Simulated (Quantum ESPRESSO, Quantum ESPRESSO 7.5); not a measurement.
**2H-MoSe2, 1 layer: cutoff convergence**

Aim: how far one choice must go before the vacuum level and the energy of 2H-MoSe2, 1 layer stand still, and what it costs.

Program: Quantum ESPRESSO 7.5. Level of theory: plane-wave DFT, PBE, GBRV ultrasoft pseudopotentials. Results are calculated unless marked as measured.

## Step 1: The starting structure

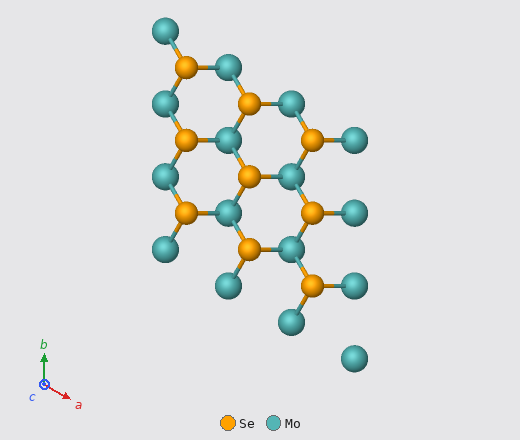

Start, viewed from above; selenium orange, molybdenum teal. 3×3×1 cells are drawn. Bonds to atoms that aren't drawn are left out. Some periodic images of atoms are drawn too.

The cell holds 3 atoms: 2 Se and 1 Mo. Cell: a = 3.320 Å, b = 3.320 Å, c = 20.531 Å, α = 90.0°, β = 90.0°, γ = 120.0°. It derives from MoSe2. Vacuum lies along c.

## Step 2: Ground state: ecutwfc 60 Ry, ecutrho 300 Ry

The first run is the reference of the series.

c0.in reads:

```
&control
  prefix = 'c0'
  outdir = './out'
  pseudo_dir = './pseudo'
  calculation = 'scf'
  tprnfor = .true.
/
&system
  ibrav = 0
  nat = 3
  ntyp = 2
  ecutwfc = 60
  ecutrho = 300
  occupations = 'smearing'
  smearing = 'fd'
  degauss = 0.004
  assume_isolated = 'esm'
  esm_bc = 'bc1'
/
&electrons
  conv_thr = 1e-07
  mixing_beta = 0.4
  electron_maxstep = 120
  mixing_mode = 'local-TF'
/
ATOMIC_SPECIES
  Se  78.9710  se_pbe_v1.uspp.F.UPF
  Mo  95.9500  mo_pbe_v1.uspp.F.UPF
CELL_PARAMETERS angstrom
  3.32000000000000 0.00000000000000 0.00000000000000
  -1.66000000000000 2.87520434056434 0.00000000000000
  0.00000000000000 0.00000000000000 20.53106367355032
ATOMIC_POSITIONS crystal
  Se  0.333333333333 0.666666666667 -0.085993198640
  Mo  0.000000000000 0.000000000000 0.000000000000
  Se  0.333333333333 0.666666666667 0.085993198640
K_POINTS automatic
  12 12 1 0 0 0
```

Started as:

```bash
OMP_NUM_THREADS=1 mpirun -n 4 pw.x -nk 4 -in c0.in > c0.out
```

The log of the run:

```text
Program PWSCF v.7.5 starts
[citation notice left out]

     Parallel version (MPI & OpenMP), running on       4 processor cores
     Number of MPI processes:                 4
     Threads/MPI process:                     1

     MPI processes distributed on     1 nodes
[...]
Current dimensions of program PWSCF are:
     Max number of different atomic species (ntypx) = 10
     Max number of k-points (npk) =  40000
     Max angular momentum in pseudopotentials (lmaxx) =  4
     Message from routine setup:
     using ibrav=0 with symmetry is DISCOURAGED, use correct ibrav instead

     K-points division:     npool     =       4
     Subspace diagonalization in iterative solution of the eigenvalue problem:
     a serial algorithm will be used

     G-vector sticks info
     --------------------
     sticks:   dense  smooth     PW     G-vecs:    dense   smooth      PW
     Sum         817     649    199               116109    83111   13405

     Using Slab Decomposition

     bravais-lattice index     =            0
     lattice parameter (alat)  =       6.2739  a.u.
     unit-cell volume          =    1322.5584 (a.u.)^3
     number of atoms/cell      =            3
     number of atomic types    =            2
     number of electrons       =        26.00
     number of Kohn-Sham states=           17
     kinetic-energy cutoff     =      60.0000  Ry
     charge density cutoff     =     300.0000  Ry
     scf convergence threshold =      1.0E-07
     mixing beta               =       0.4000
     number of iterations used =            8  local-TF  mixing
     Exchange-correlation= SLA  PW   PBE  PBE
                           (   1   4   3   4   0   0   0)

     Effective Screening Medium Method
     =================================
     Boundary Conditions: Vacuum-Slab-Vacuum
     total charge in unit cell        =   0.0000
     grid points for fit at edges     =        4

     celldm(1)=   6.273891  celldm(2)=   0.000000  celldm(3)=   0.000000
     celldm(4)=   0.000000  celldm(5)=   0.000000  celldm(6)=   0.000000

     crystal axes: (cart. coord. in units of alat)
               a(1) = (   1.000000   0.000000   0.000000 )
               a(2) = (  -0.500000   0.866025   0.000000 )
               a(3) = (   0.000000   0.000000   6.184055 )

     reciprocal axes: (cart. coord. in units 2 pi/alat)
               b(1) = (  1.000000  0.577350 -0.000000 )
               b(2) = (  0.000000  1.154701  0.000000 )
               b(3) = (  0.000000 -0.000000  0.161706 )

     PseudoPot. # 1 for Se read from file:
     ./pseudo/se_pbe_v1.uspp.F.UPF
     Pseudo is Ultrasoft + core correction, Zval =  6.0
     Generated by new atomic code, or converted to UPF format
     Using radial grid of  877 points,  6 beta functions with:
                l(1) =   0
                l(2) =   0
                l(3) =   1
                l(4) =   1
                l(5) =   2
                l(6) =   2
     Q(r) pseudized with  8 coefficients,  rinner =    1.300   1.300   1.300
                                                       1.300   1.300

     PseudoPot. # 2 for Mo read from file:
     ./pseudo/mo_pbe_v1.uspp.F.UPF
     Pseudo is Ultrasoft + core correction, Zval = 14.0
     Generated by new atomic code, or converted to UPF format
     Using radial grid of  889 points,  6 beta functions with:
                l(1) =   0
                l(2) =   0
                l(3) =   1
                l(4) =   1
                l(5) =   2
                l(6) =   2
     Q(r) pseudized with  6 coefficients,  rinner =    1.000   1.000   1.000
                                                       1.000   1.000

     atomic species   valence    mass     pseudopotential
     Se                6.00    78.97100     Se( 1.00)
     Mo               14.00    95.95000     Mo( 1.00)

     12 Sym. Ops. (no inversion) found

   Cartesian axes

     site n.     atom                  positions (alat units)
         1        Se     tau(   1) = (  -0.0000000   0.5773503  -0.5317867  )
         2        Mo     tau(   2) = (   0.0000000   0.0000000   0.0000000  )
         3        Se     tau(   3) = (  -0.0000000   0.5773503   0.5317867  )

     number of k points=    19  Fermi-Dirac smearing, width (Ry)=  0.0040
                       cart. coord. in units 2pi/alat
        k(    1) = (   0.0000000   0.0000000   0.0000000), wk =   0.0138889
        k(    2) = (   0.0000000   0.0962250   0.0000000), wk =   0.0833333
        k(    3) = (   0.0000000   0.1924501   0.0000000), wk =   0.0833333
        k(    4) = (   0.0000000   0.2886751   0.0000000), wk =   0.0833333
        k(    5) = (   0.0000000   0.3849002   0.0000000), wk =   0.0833333
        k(    6) = (   0.0000000   0.4811252   0.0000000), wk =   0.0833333
        k(    7) = (   0.0000000  -0.5773503   0.0000000), wk =   0.0416667
        k(    8) = (   0.0833333   0.1443376   0.0000000), wk =   0.0833333
        k(    9) = (   0.0833333   0.2405626   0.0000000), wk =   0.1666667
        k(   10) = (   0.0833333   0.3367877   0.0000000), wk =   0.1666667
[...]
k(   19) = (   0.3333333   0.5773503   0.0000000), wk =   0.0277778

     Dense  grid:   116109 G-vectors     FFT dimensions: (  36,  36, 216)

     Smooth grid:    83111 G-vectors     FFT dimensions: (  32,  32, 192)

     Estimated max dynamical RAM per process >     183.33 MB

     Estimated total dynamical RAM >     648.28 MB

     Initial potential from superposition of free atoms

     starting charge      25.9988, renormalised to      26.0000

     negative rho (up, down):  8.293E-04 0.000E+00
     Starting wfcs are   21 randomized atomic wfcs

     total cpu time spent up to now is        1.2 secs

     per-process dynamical memory:    86.4 Mb

     Self-consistent Calculation

     iteration #  1     ecut=    60.00 Ry     beta= 0.40
     Davidson diagonalization with overlap
     ethr =  1.00E-02,  avg # of iterations =  1.3

     Threshold (ethr) on eigenvalues was too large:
     Diagonalizing with lowered threshold

     Davidson diagonalization with overlap
     ethr =  3.83E-04,  avg # of iterations =  6.6

     negative rho (up, down):  1.658E-04 0.000E+00

     total cpu time spent up to now is        4.8 secs

     total energy              =    -226.69398121 Ry
     estimated scf accuracy    <       0.17695015 Ry

     iteration #  2     ecut=    60.00 Ry     beta= 0.40
[...]
negative rho (up, down):  7.979E-06 0.000E+00

[...]
total energy              =    -226.68124287 Ry
     estimated scf accuracy    <       0.08205569 Ry

     iteration #  3     ecut=    60.00 Ry     beta= 0.40
[...]
negative rho (up, down):  1.034E-06 0.000E+00

[...]
total energy              =    -226.67462823 Ry
     estimated scf accuracy    <       0.02437336 Ry

     iteration #  4     ecut=    60.00 Ry     beta= 0.40
[...]
negative rho (up, down):  6.294E-07 0.000E+00

[...]
total energy              =    -226.68313066 Ry
     estimated scf accuracy    <       0.00556789 Ry

     iteration #  5     ecut=    60.00 Ry     beta= 0.40
[...]
negative rho (up, down):  1.455E-06 0.000E+00

[...]
total energy              =    -226.68436523 Ry
     estimated scf accuracy    <       0.00463882 Ry

     iteration #  6     ecut=    60.00 Ry     beta= 0.40
[...]
negative rho (up, down):  3.154E-07 0.000E+00

[...]
total energy              =    -226.68524465 Ry
     estimated scf accuracy    <       0.00126358 Ry

     iteration #  7     ecut=    60.00 Ry     beta= 0.40
[...]
negative rho (up, down):  4.965E-05 0.000E+00

[...]
total energy              =    -226.68601577 Ry
     estimated scf accuracy    <       0.00123981 Ry

     iteration #  8     ecut=    60.00 Ry     beta= 0.40
[...]
negative rho (up, down):  3.432E-03 0.000E+00

[...]
total energy              =    -226.68625839 Ry
     estimated scf accuracy    <       0.00102212 Ry

     iteration #  9     ecut=    60.00 Ry     beta= 0.40
[...]
negative rho (up, down):  3.488E-03 0.000E+00

[...]
total energy              =    -226.68585060 Ry
     estimated scf accuracy    <       0.00084201 Ry

     iteration # 10     ecut=    60.00 Ry     beta= 0.40
[...]
negative rho (up, down):  1.858E-03 0.000E+00

[...]
total energy              =    -226.68552918 Ry
     estimated scf accuracy    <       0.00023217 Ry

     iteration # 11     ecut=    60.00 Ry     beta= 0.40
[...]
negative rho (up, down):  1.233E-03 0.000E+00

[...]
total energy              =    -226.68554466 Ry
     estimated scf accuracy    <       0.00000956 Ry

     iteration # 12     ecut=    60.00 Ry     beta= 0.40
[...]
negative rho (up, down):  6.944E-04 0.000E+00

[...]
total energy              =    -226.68544587 Ry
     estimated scf accuracy    <       0.00001221 Ry

     iteration # 13     ecut=    60.00 Ry     beta= 0.40
[...]
negative rho (up, down):  8.169E-04 0.000E+00

[...]
total energy              =    -226.68543979 Ry
     estimated scf accuracy    <       0.00000095 Ry

     iteration # 14     ecut=    60.00 Ry     beta= 0.40
[...]
negative rho (up, down):  8.208E-04 0.000E+00

[...]
total energy              =    -226.68543064 Ry
     estimated scf accuracy    <       0.00000079 Ry

     iteration # 15     ecut=    60.00 Ry     beta= 0.40
[...]
negative rho (up, down):  8.133E-04 0.000E+00

[...]
total energy              =    -226.68542538 Ry
     estimated scf accuracy    <       0.00000022 Ry

     iteration # 16     ecut=    60.00 Ry     beta= 0.40
[...]
negative rho (up, down):  8.208E-04 0.000E+00

[...]
End of self-consistent calculation

          k = 0.0000 0.0000 0.0000 ( 10433 PWs)   bands (ev):

   -66.1547 -40.2721 -40.0895 -40.0895 -19.1666 -18.4056 -10.4059  -7.2846
    -6.9373  -6.9373  -6.0639  -6.0639  -5.7394  -2.4935  -2.4935  -2.4105
    -2.4105

          k = 0.0000 0.0962 0.0000 ( 10423 PWs)   bands (ev):

   -66.1533 -40.2692 -40.1047 -40.0931 -19.0768 -18.3490 -10.2877  -7.4425
    -7.1890  -6.8479  -6.2139  -6.0693  -5.7459  -2.8357  -2.7771  -2.5394
    -2.3766

          k = 0.0000 0.1925 0.0000 ( 10395 PWs)   bands (ev):

   -66.1496 -40.2611 -40.1461 -40.1028 -18.8192 -18.1868  -9.9661  -7.8328
    -7.8321  -6.6007  -6.5710  -6.2900  -5.8308  -3.4553  -3.0670  -2.8409
    -2.1223

          k = 0.0000 0.2887 0.0000 ( 10357 PWs)   bands (ev):

   -66.1446 -40.2501 -40.2021 -40.1160 -18.4319 -17.9447  -9.5885  -8.6170
    -8.4041  -6.9764  -6.7330  -6.2620  -6.0611  -3.6863  -3.1473  -2.9029
    -1.8820

          k = 0.0000 0.3849 0.0000 ( 10388 PWs)   bands (ev):

   -66.1395 -40.2576 -40.2390 -40.1292 -17.9887 -17.6726  -9.7838  -9.0884
    -8.9074  -7.3210  -7.0736  -6.2007  -5.9422  -3.5268  -3.3218  -2.4958
    -1.7253

          k = 0.0000 0.4811 0.0000 ( 10382 PWs)   bands (ev):

   -66.1358 -40.2979 -40.2310 -40.1388 -17.6126 -17.4482 -10.3781  -9.6474
    -8.8211  -7.5463  -7.2407  -6.0645  -5.7443  -3.3378  -3.2133  -2.1308
    -1.6483

[...]
the Fermi energy is    -4.5600 ev

!    total energy              =    -226.68542789 Ry
     estimated scf accuracy    <       0.00000002 Ry
     smearing contrib. (-TS)   =      -0.00000006 Ry
     internal energy E=F+TS    =    -226.68542783 Ry

     The total energy is F=E-TS. E is the sum of the following terms:
     one-electron contribution =     667.63448278 Ry
     hartree contribution      =    -337.33033306 Ry
     xc contribution           =     -78.65619810 Ry
     ewald contribution        =    -478.33337946 Ry

     convergence has been achieved in  16 iterations

     negative rho (up, down):  8.208E-04 0.000E+00

     Forces acting on atoms (cartesian axes, Ry/au):

     atom    1 type  1   force =     0.00000000   -0.00000000    0.05323183
     atom    2 type  2   force =     0.00000000    0.00000000    0.00000000
     atom    3 type  1   force =     0.00000000   -0.00000000   -0.05323183

     Total force =     0.075281     Total SCF correction =     0.000114

[...]
=------------------------------------------------------------------------------=
   JOB DONE.
=------------------------------------------------------------------------------=
[...]
```

The job ended after 42 s (4 MPI ranks of Arm Neoverse V2, shared host; peak memory 0.81 GiB; 2.8 min of CPU time).

This step gave:

| Item | Value |
| --- | --- |
| free energy | -3084.2124 eV |
| Fermi energy | -4.56 eV |
| valence top, on the run's zero | -5.178 eV |
| conduction bottom, on the run's zero | -3.884 eV |
| gap by band count | 1.294 eV |
| vacuum line at the lower end of the cell, over the valence top | 5.178 eV |
| vacuum line at the upper end of the cell, over the valence top | 5.178 eV |

Electrostatic potential energy of an electron; zero at the highest filled level of the SCF mesh. Table of potential energy, planar mean by z:

| z (Å) | potential energy, planar mean (eV) |
| --- | --- |
| -10 | 5.18 |
| -8 | 5.18 |
| -6 | 5.18 |
| -4 | 5.11 |
| -2 | -13.2 |
| 0 | -24.5 |
| 2 | -13.2 |
| 4 | 5.11 |
| 6 | 5.18 |
| 8 | 5.18 |
| 10 | 5.18 |

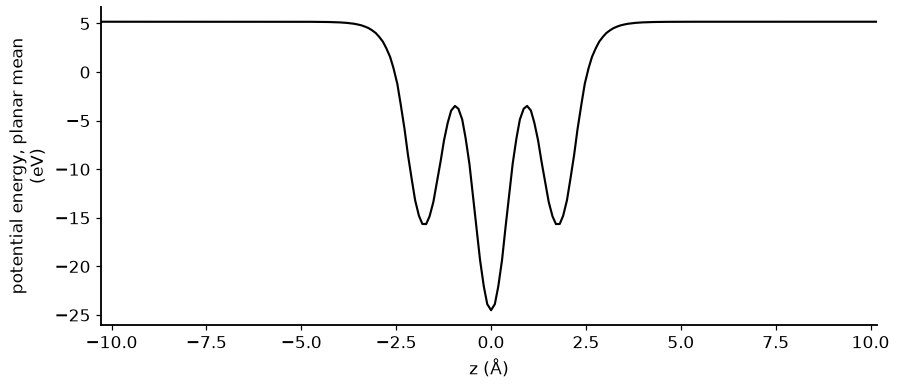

Potential energy, planar mean against z.

The program's own clock; routines nest. Time by routine:

| routine | wall time (s) | calls |
| --- | --- | --- |
| PWSCF | 41.45 | 1 |
| electrons | 39.77 | 1 |
| c_bands | 21.97 | 17 |
| cegterg | 18.81 | 85 |
| h_psi | 14.13 | 502 |
| fftw | 11.76 | 11521 |
| vloc_psi | 11.66 | 502 |
| mix_rho | 8.06 | 17 |
| sum_band | 5.29 | 17 |
| ffts | 4.99 | 1879 |
| newd | 2.91 | 17 |
| v_of_rho | 1.65 | 17 |
| calbec | 1.56 | 607 |
| add_vuspsi | 1.23 | 502 |

The vacuum levels are read from the outermost 0.7 Å of the cell on either side.

The run needed 16 iterations to bring the estimated error under 1e-07 Ry; the largest force on any atom, held or free, is 1.37 eV/Å.

Inside the slab this potential holds the local part of the pseudopotentials, which can be repulsive at the nuclei; only its value in the vacuum has a meaning of its own.

## Step 3: Self-consistent run: ecutwfc 50 Ry, ecutrho 250 Ry

c1.in, as its differences from the input of step 2:

```diff
@@ -1,3 +1,3 @@
 &control
-  prefix = 'c0'
+  prefix = 'c1'
   outdir = './out'
@@ -11,4 +11,4 @@
   ntyp = 2
-  ecutwfc = 60
-  ecutrho = 300
+  ecutwfc = 50
+  ecutrho = 250
   occupations = 'smearing'
```

Started as:

```bash
OMP_NUM_THREADS=1 mpirun -n 4 pw.x -nk 4 -in c1.in > c1.out
```

The log of the run:

```text
[banner, memory and clock lines left out]
Program PWSCF v.7.5 starts
[...]
Message from routine setup:
[...]
number of electrons       =        26.00
     number of Kohn-Sham states=           17
     kinetic-energy cutoff     =      50.0000  Ry
     charge density cutoff     =     250.0000  Ry
[...]
number of k points=    19  Fermi-Dirac smearing, width (Ry)=  0.0040
[...]
Dense  grid:    88311 G-vectors     FFT dimensions: (  32,  32, 200)
[...]
negative rho (up, down):  2.581E-03 0.000E+00
     Starting wfcs are   21 randomized atomic wfcs
[...]
negative rho (up, down):  1.376E-03 0.000E+00
[...]
estimated scf accuracy    <       0.18105038 Ry
[...]
negative rho (up, down):  3.424E-04 0.000E+00
[...]
estimated scf accuracy    <       0.08526417 Ry
[...]
negative rho (up, down):  4.821E-05 0.000E+00
[...]
estimated scf accuracy    <       0.02494137 Ry
[...]
negative rho (up, down):  5.090E-05 0.000E+00
[...]
estimated scf accuracy    <       0.00580378 Ry
[...]
negative rho (up, down):  1.381E-05 0.000E+00
[...]
estimated scf accuracy    <       0.00465288 Ry
[...]
negative rho (up, down):  1.232E-05 0.000E+00
[...]
estimated scf accuracy    <       0.00142088 Ry
[...]
negative rho (up, down):  5.206E-04 0.000E+00
[...]
estimated scf accuracy    <       0.00121062 Ry
[...]
negative rho (up, down):  4.222E-03 0.000E+00
[...]
estimated scf accuracy    <       0.00070197 Ry
[...]
negative rho (up, down):  4.061E-03 0.000E+00
[...]
estimated scf accuracy    <       0.00048103 Ry
[...]
negative rho (up, down):  3.312E-03 0.000E+00
[...]
estimated scf accuracy    <       0.00020123 Ry
[...]
negative rho (up, down):  2.743E-03 0.000E+00
[...]
estimated scf accuracy    <       0.00003862 Ry
[...]
negative rho (up, down):  2.575E-03 0.000E+00
[...]
estimated scf accuracy    <       0.00000905 Ry
[...]
negative rho (up, down):  2.640E-03 0.000E+00
[...]
estimated scf accuracy    <       0.00000783 Ry
[...]
negative rho (up, down):  2.679E-03 0.000E+00
[...]
estimated scf accuracy    <       0.00000220 Ry
[...]
negative rho (up, down):  2.651E-03 0.000E+00
[...]
estimated scf accuracy    <       0.00000279 Ry
[...]
negative rho (up, down):  2.656E-03 0.000E+00
[...]
estimated scf accuracy    <       0.00000033 Ry
[...]
negative rho (up, down):  2.654E-03 0.000E+00
[...]
the Fermi energy is    -4.5631 ev
!    total energy              =    -226.68527477 Ry
     estimated scf accuracy    <          6.5E-09 Ry
     smearing contrib. (-TS)   =      -0.00000006 Ry
     internal energy E=F+TS    =    -226.68527471 Ry
[...]
one-electron contribution =     667.64109231 Ry
     hartree contribution      =    -337.33692892 Ry
     xc contribution           =     -78.65605865 Ry
     ewald contribution        =    -478.33337946 Ry
     convergence has been achieved in  17 iterations
     negative rho (up, down):  2.654E-03 0.000E+00
[...]
Total force =     0.075274     Total SCF correction =     0.000002
[...]
```

Run time: 35 s. Hardware: 4 MPI ranks; peak memory 0.66 GiB; 2.3 min of CPU time.

Numbers from this step:

| Quantity | Value |
| --- | --- |
| free energy | -3084.2103 eV |
| Fermi energy | -4.563 eV |
| valence top, on the run's zero | -5.181 eV |
| conduction bottom, on the run's zero | -3.887 eV |
| gap by band count | 1.293 eV |
| vacuum line at the lower end of the cell, over the valence top | 5.181 eV |
| vacuum line at the upper end of the cell, over the valence top | 5.181 eV |

The program's own clock; routines nest. Time by routine:

| routine | wall time (s) | calls |
| --- | --- | --- |
| PWSCF | 34.69 | 1 |
| electrons | 33.25 | 1 |
| c_bands | 19.01 | 18 |
| cegterg | 16.3 | 90 |
| h_psi | 12.92 | 501 |
| fftw | 11.54 | 11570 |
| vloc_psi | 11.06 | 501 |
| mix_rho | 5.96 | 18 |
| sum_band | 4.67 | 18 |
| ffts | 3.44 | 2004 |
| newd | 2.35 | 18 |
| v_of_rho | 1.33 | 18 |
| calbec | 1.18 | 611 |
| init_run | 0.95 | 1 |

Counted from each run's own zero (the valence top), the vacuum level differs from the first run's by +3 meV.

[end of part 1 of 3]

[Logs are printed without paths, hosts, clocks, repeated set-up lines and the standing remarks that a program may print on its own settings, such as how far it seeks lower states.]

[Hosts, paths, dates, database ids (printed as entryN), source tags and the programs' standing remarks are cut or masked in the printed files.]

[Maps of the electrostatic potential energy from the unnamed code leave out the sawtooth potential of an applied field or a dipole correction, so their vacuum need not be flat; planar profiles and work functions include it.]
